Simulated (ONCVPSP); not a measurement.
# Pseudopotential generation for zinc: ONCV, PBE

Task: generate the file, and judge it by its errors in other configurations, its logarithmic derivatives, its ghosts and its cutoff.

The numbers are computed with ONCVPSP 4.0.1.1 (patched build) (PBE, scalar-relativistic, spin-unpolarised reference atom).

### Step 1. The design

Typed settings, in words:

| Item | Value |
| --- | --- |
| element | zinc (Zn, Z = 30) |
| type | optimised norm-conserving Vanderbilt (ONCV) |
| frozen core | [Ne] |
| valence charge | 20 |
| reference configuration | 3s2 3p6 3d10 4s1.75 (charge +0.25) |
| partial waves | 3s+4s: rc 0.95 bohr, ncon 4, nbas 8, qcut 13.7 1/bohr, 2 projectors; 3p: rc 0.70 bohr, ncon 4, nbas 7, qcut 12.6 1/bohr, 2 projectors, debl 1.3 Ha; 3d: rc 1.50 bohr, ncon 4, nbas 8, qcut 12.4 1/bohr, 2 projectors, debl 3.9 Ha |
| local potential | polynomial inside 0.60 bohr (lpopt 5, dvloc0 3 Ha) |
| core correction | polynomial model core, fcfact 0.15 |

### Step 2. The generation run

File Zn.dat:

```
# ATOM AND REFERENCE CONFIGURATION
# atsym  z   nc   nv     iexc    psfile
  Zn 30.00    3    4        4      upf
#
#   n    l    f
    1    0    2.00
    2    0    2.00
    2    1    6.00
    3    0    2.00
    3    1    6.00
    3    2   10.00
    4    0    1.75
#
# PSEUDOPOTENTIAL AND OPTIMIZATION
# lmax
    2
#
#   l,   rc,      ep,       ncon, nbas, qcut
    0    0.95    0.00    4    8   13.70
    1    0.70    0.00    4    7   12.60
    2    1.50    0.00    4    8   12.40
#
# LOCAL POTENTIAL
# lloc, lpopt,  rc(5),   dvloc0
    4    5    0.60    3.00
#
# VANDERBILT-KLEINMAN-BYLANDER PROJECTORs
# l, nproj, debl
    0    2    0.50
    1    2    1.30
    2    2    3.90
#
# MODEL CORE CHARGE
# icmod, fcfact, rcfact
    1    0.15    0.00
#
# LOG DERIVATIVE ANALYSIS
# epsh1, epsh2, depsh
   -6.00    5.00    0.04
#
# OUTPUT GRID
# rlmax, drl
    6.00    0.01
#
# TEST CONFIGURATIONS
# ncnf
    4
# nvcnf
#   n    l    f
    4
    3    0    2.00
    3    1    6.00
    3    2   10.00
    4    0    2.00
#
    4
    3    0    2.00
    3    1    6.00
    3    2   10.00
    4    0    1.00
#
    4
    3    0    2.00
    3    1    6.00
    3    2   10.00
    4    0    0.00
#
    5
    3    0    2.00
    3    1    6.00
    3    2   10.00
    4    0    0.00
    4    1    2.00
#
```

Command:

```console
$ oncvpsp.x < Zn.dat > Zn.out
```

The output, Zn.out (without the consistency checks and plot data):

```text
ONCVPSP  (Optimized Norm-Conservinng Vanderbilt PSeudopotential)
scalar-relativistic version 4.0.1.1, modified

#   n    l    f        energy (Ha)
    1    0    2.00    -3.5014731E+02
    2    0    2.00    -4.2649294E+01
    2    1    6.00    -3.6978859E+01
    3    0    2.00    -4.8318460E+00
    3    1    6.00    -3.1477595E+00
    3    2   10.00    -4.5505578E-01
    4    0    1.75    -2.8916845E-01

Reference configufation results
  iterations    31
  all-electron total energy (Ha)   -1.79595521D+03

Begin loop to  construct optimized pseudo wave functions
and semi-local pseudopoentials for all angular momenta

Calculating optimized projector #   1

 for l=   0

    Fraction of norm inside rc  0.859432
    Optimizing pswf for qcut=  13.68 a_B^-1,  ecut=  93.58 Ha
    Residual kinetic energy error=  1.39D-06 Ha

    Energy error per electron        Cutoff
         Ha          eV             Ha
         0.01000     0.27211       53.26
         0.00100     0.02721       67.25
         0.00010     0.00272       77.80
         0.00001     0.00027       86.01

Calculating optimized projector #   2

 for l=   0

    Fraction of norm inside rc  0.027361
    Optimizing pswf for qcut=  13.68 a_B^-1,  ecut=  93.58 Ha
    Residual kinetic energy error=  4.05D-07 Ha

    Energy error per electron        Cutoff
         Ha          eV             Ha
         0.01000     0.27211       36.44
         0.00100     0.02721       55.39
         0.00010     0.00272       70.05
         0.00001     0.00027       81.23

WARNING wellstate: negative energy specified for n= 4 l=  1
WARNING scattering state with energy  0.25000000
WARNING will be used for the first projector

   Wellstate for l =  1  n =  4
     eigenvalue =   0.2500
     asymptotic potential =   0.7500
     half-point radius =  2.7682

Calculating optimized projector #   1

 for l=   1

    Fraction of norm inside rc  0.538746
    Optimizing pswf for qcut=  12.59 a_B^-1,  ecut=  79.29 Ha
    Residual kinetic energy error=  1.42D-03 Ha

    Energy error per electron        Cutoff
         Ha          eV             Ha
         0.01000     0.27211       37.68
         0.00100     0.02721       87.29
         0.00010     0.00272      270.31
         0.00001     0.00027      318.60

Calculating optimized projector #   2

 for l=   1

    Fraction of norm inside rc  0.035115
    Optimizing pswf for qcut=  12.59 a_B^-1,  ecut=  79.29 Ha
    Residual kinetic energy error=  1.35D-04 Ha

    Energy error per electron        Cutoff
         Ha          eV             Ha
         0.01000     0.27211       28.26
         0.00100     0.02721       39.24
         0.00010     0.00272       83.87
         0.00001     0.00027      269.36

   Wellstate for l =  2  n =  5
     eigenvalue =   3.4449
     asymptotic potential =   3.9449
     half-point radius =  2.6158

Calculating optimized projector #   1

 for l=   2

    Fraction of norm inside rc  0.877432
    Optimizing pswf for qcut=  12.40 a_B^-1,  ecut=  76.83 Ha
    Residual kinetic energy error=  1.99D-07 Ha

    Energy error per electron        Cutoff
         Ha          eV             Ha
         0.01000     0.27211       45.82
         0.00100     0.02721       54.21
         0.00010     0.00272       61.10
         0.00001     0.00027       66.70

Calculating optimized projector #   2

 for l=   2

    Fraction of norm inside rc  0.188371
    Optimizing pswf for qcut=  12.40 a_B^-1,  ecut=  76.83 Ha
    Residual kinetic energy error=  8.62D-07 Ha

    Energy error per electron        Cutoff
         Ha          eV             Ha
         0.01000     0.27211       48.79
         0.00100     0.02721       58.30
         0.00010     0.00272       65.71
         0.00001     0.00027       71.24

Construct Vanderbilt / Kleinmman-Bylander projectors

B matrix Hermiticity error, ll=   0
   1   2    5.9797E-04

  Orthonormal projector coefficients  3.2726E+01  4.1240E+00

B matrix Hermiticity error, ll=   1
   1   2    5.0298E-04

  Orthonormal projector coefficients  1.6611E+01  4.2398E+00

B matrix Hermiticity error, ll=   2
   1   2   -4.3221E-04

  Orthonormal projector coefficients -6.0378E+00 -4.2801E+00

Model core correction analysis
  based on d2Exc/dn_idn_j

d2excae - all-electron derivatives

   -4.419720D-02   -4.104315D-02   -3.004215D-02   -1.704487D-03
   -4.105086D-02   -3.950698D-02   -2.954590D-02   -1.771558D-03
   -3.012092D-02   -2.964716D-02   -2.644038D-02   -2.066576D-03
   -1.913755D-03   -2.098211D-03   -2.659147D-03   -9.958746D-04

d2excps - pseudofunction derivatives with no core correction

   -4.644726D-02   -4.377679D-02   -3.060006D-02   -2.049048D-03
   -4.378447D-02   -4.169083D-02   -3.027762D-02   -2.089035D-03
   -3.067870D-02   -3.037879D-02   -2.719084D-02   -1.907166D-03
   -2.258232D-03   -2.415634D-03   -2.499716D-03   -9.788329D-04

rms 2nd derivative error    1.311574E-03

Polynomial model core charge

d2excps - pseudofunction derivatives with core correction

   -4.226903D-02   -4.056530D-02   -3.021682D-02   -1.769151D-03
   -4.057291D-02   -3.919859D-02   -2.994845D-02   -1.873941D-03
   -3.029539D-02   -3.004958D-02   -2.719584D-02   -1.876893D-03
   -1.978358D-03   -2.200522D-03   -2.469443D-03   -9.604241D-04

rms 2nd derivative error    5.770582E-04

Pseudoatom total energy -218.640017

Diagnostic tests using Vanderbilt-Kleinman-Bylander pseudopotentials
  1 or more projectors used as specified by nproj input data

   l    rcore       rmatch      e in        delta e   norm test  slope test

   0   0.9522510   0.9811634  -4.8318460  -0.0000103   1.0002510   1.0002620
   0   0.9522510   0.9811634  -0.2891685   0.0000135   1.0001102   1.0000926

   1   0.7018664   0.7231765  -3.1477595  -0.0001012   1.0002482   1.0003649
   1   0.7018664   0.7231765   0.2500000   0.0000761   1.0005929   1.0005929

   2   1.5003687   1.5459231  -0.4550558  -0.0000026   1.0001290   1.0001399
   2   1.5003687   1.5459231   3.4449442   0.0000721   1.0001492   1.0001492

 Testing for bound ghosts
   n   l    E NL Schr. Eq   E Basis Diag.   E Cutoff

   1   0       -4.831856       -4.831806    290.19
   2   0       -0.289155        0.162177    290.19

   2   1       -3.147861       -3.136192    449.79

   3   2       -0.455058       -0.454306    153.30

 Testing for highly-localized positive-energy ghosts
       l    <radius>/rc     E Basis Diag.   E Cutoff

       0        0.839551       26.629634    290.19  WARNING - GHOST(+)

Test configuration 0

   n   l     f        eae           eps        diff
   1   0  2.0000 -350.14730600
   2   0  2.0000  -42.64929399
   2   1  6.0000  -36.97885884
   3   0  2.0000   -4.83184604   -4.83185632   -1.03D-05
   3   1  6.0000   -3.14775947   -3.14786069   -1.01D-04
   3   2 10.0000   -0.45505578   -0.45505843   -2.65D-06
   4   0  1.7500   -0.28916845   -0.28915496    1.35D-05

    Total energies and differences
      AE_ref= -1.79595521D+03  AE_tst= -1.79595521D+03  dif=  0.00D+00
      PS_ref= -2.18640017D+02  PS_tst= -2.18640017D+02  dif= -2.50D-11
      PSP excitation error=  2.50D-11

Test configuration 1

   n   l     f        eae           eps        diff
   1   0  2.0000 -350.06445616
   2   0  2.0000  -42.56792348
   2   1  6.0000  -36.89736575
   3   0  2.0000   -4.74920109   -4.74920067    4.19D-07
   3   1  6.0000   -3.06498485   -3.06510386   -1.19D-04
   3   2 10.0000   -0.37265387   -0.37251530    1.39D-04
   4   0  2.0000   -0.21971926   -0.21973388   -1.46D-05

    Total energies and differences
      AE_ref= -1.79595521D+03  AE_tst= -1.79601874D+03  dif= -6.35D-02
      PS_ref= -2.18640017D+02  PS_tst= -2.18703562D+02  dif= -6.35D-02
      PSP excitation error=  6.75D-06

Test configuration 2

   n   l     f        eae           eps        diff
   1   0  2.0000 -350.42135238
   2   0  2.0000  -42.91734076
   2   1  6.0000  -37.24740084
   3   0  2.0000   -5.10449800   -5.10460284   -1.05D-04
   3   1  6.0000   -3.42081080   -3.42088796   -7.72D-05
   3   2 10.0000   -0.72618666   -0.72673810   -5.51D-04
   4   0  1.0000   -0.51441851   -0.51425763    1.61D-04

    Total energies and differences
      AE_ref= -1.79595521D+03  AE_tst= -1.79565534D+03  dif=  3.00D-01
      PS_ref= -2.18640017D+02  PS_tst= -2.18340182D+02  dif=  3.00D-01
      PSP excitation error=  2.79D-05

Test configuration 3

   n   l     f        eae           eps        diff
   1   0  2.0000 -350.83756540
   2   0  2.0000  -43.32207430
   2   1  6.0000  -37.65307431
   3   0  2.0000   -5.51656336   -5.51707816   -5.15D-04
   3   1  6.0000   -3.83325218   -3.83350565   -2.53D-04
   3   2 10.0000   -1.13393886   -1.13559422   -1.66D-03

    Total energies and differences
      AE_ref= -1.79595521D+03  AE_tst= -1.79497759D+03  dif=  9.78D-01
      PS_ref= -2.18640017D+02  PS_tst= -2.17662664D+02  dif=  9.77D-01
      PSP excitation error=  2.63D-04

Test configuration 4

   n   l     f        eae           eps        diff
   1   0  2.0000 -350.21604895
   2   0  2.0000  -42.71095893
   2   1  6.0000  -37.04090446
   3   0  2.0000   -4.90057080   -4.90073891   -1.68D-04
   3   1  6.0000   -3.21675514   -3.21687009   -1.15D-04
   3   2 10.0000   -0.52061130   -0.52147069   -8.59D-04
   4   1  2.0000   -0.10519490   -0.10516546    2.94D-05

    Total energies and differences
      AE_ref= -1.79595521D+03  AE_tst= -1.79563073D+03  dif=  3.24D-01
      PS_ref= -2.18640017D+02  PS_tst= -2.18315595D+02  dif=  3.24D-01
      PSP excitation error=  5.68D-05
```

Wall time 3.1 s (1 thread of Intel Xeon 6975P-C, shared host).

The projector energies used in the p channel were -3.148, 0.250 Ha; the program set a typed value aside.

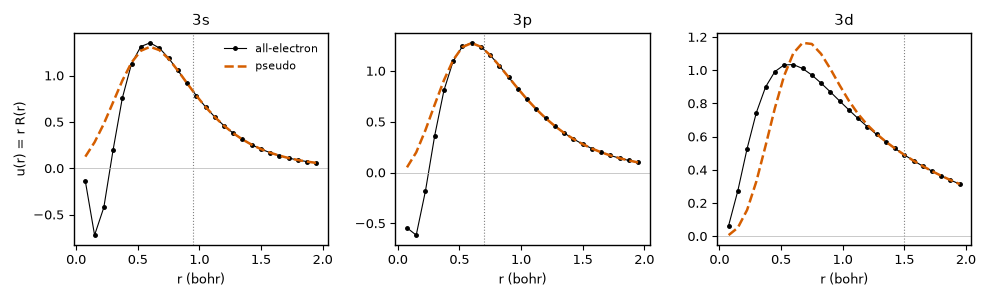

All-electron and pseudo partial waves (3s, 3p, 3d), with the matching radii dotted. The curves join 26 sampled radii, too few to resolve the innermost nodes.

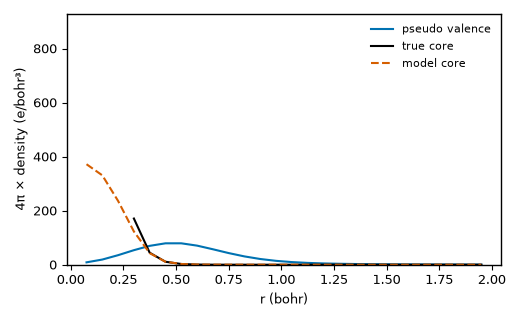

Valence density, true core and model core. The true core is left out near the nucleus, where the program caps it.

### Step 3. The configuration tests of the same run

Excitation and ionisation energies from 3s2 3p6 3d10 4s1.75, with the error of the potential.

```csv
valence configuration,charge,ΔE all-electron (eV),error AE − PS (meV)
3s2 3p6 3d10 4s2,0,-1.729,+0.2
3s2 3p6 3d10 4s1,+1,8.160,+0.8
3s2 3p6 3d10 4s0,+2,26.602,+7.2
3s2 3p6 3d10 4s0 4p2,0,8.830,+1.5
```

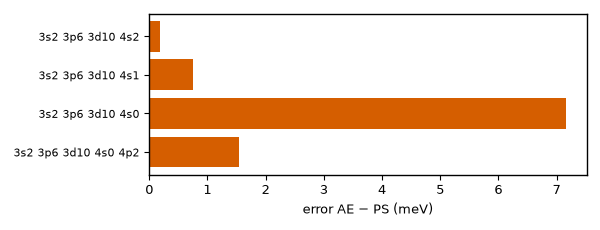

Error of the potential in each test configuration.

### Step 4. Does it scatter like the atom?

Taken from the files of the generation run. The phase is arctan(r·R′/R) of the radial function R, unwrapped, with energies in Ha. A pole is an energy at which the radial function vanishes at the test radius. The pseudo phase is shifted by a multiple of π to meet the all-electron one at the reference energy. Levels narrower than the energy grid can be missing from the poles. The last column is the largest difference on the grid between −0.5 and +0.5 Ha.

| channel | radius (bohr) | reference (Ha) | poles AE | poles PS | window around the reference with phases within 0.05 rad (Ha) | largest difference near zero (rad) |
| --- | --- | --- | --- | --- | --- | --- |
| s | 0.96 | -0.29 | -2.53 | -2.53 | the whole range | 0.000 |
| p | 0.71 | -3.15 | none | none | the whole range | 0.000 |
| d | 1.52 | -0.46 | -0.07 | -0.07 | the whole range | 0.000 |

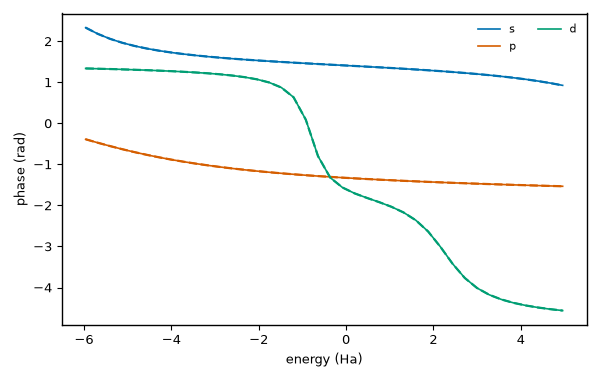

All-electron (solid) and pseudo (dashed) phases against energy.

### Step 5. Convergence and ghost test

Read off the output, the cutoffs (Ha) at which the residual kinetic energy of the hardest occupied pseudo-wave falls to 1 and 0.1 mHa per electron: 87 Ha and 270 Ha.

The program's own ghost test: no bound ghost flagged; GHOST(+) flagged for s at 724.6 eV.

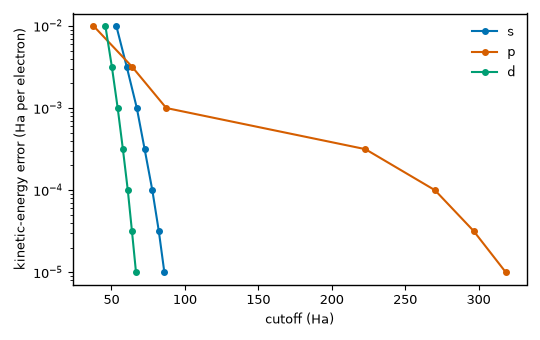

Convergence profile of the first projector's wave in each channel.

### Step 6. What came out

```
                                                quantity                           value
  cutoffs for 1 and 0.1 mHa per electron, occupied waves                87 Ha and 270 Ha
                                            bound ghosts                      none found
                                          GHOST(+) flags                     s at 725 eV
                            largest test error (AE − PS)  +7.2 meV, for 3s2 3p6 3d10 4s0
largest phase difference near zero energy, channels read                       0.000 rad
 rms error of d²Exc/dn², without and with the model core               1.31 and 0.58 mHa
                 projector energies reset by the program             p: -3.148, 0.250 Ha
```

By total energies transferability is good: the largest error is 7.2 meV on 26.6 eV, for 3s2 3p6 3d10 4s0. By its cutoff, 87 Ha for the looser tolerance, it is very hard. The tighter tolerance needs 270 Ha, and converged work needs a cutoff nearer that. At the looser tolerance the 3p wave is the slowest; 3s needs 67 Ha. It is free of bound ghosts as far as tested. Near zero energy the phases of the channels with partial waves agree within 0.001 rad. The program also flags highly localised states, GHOST(+) (s).
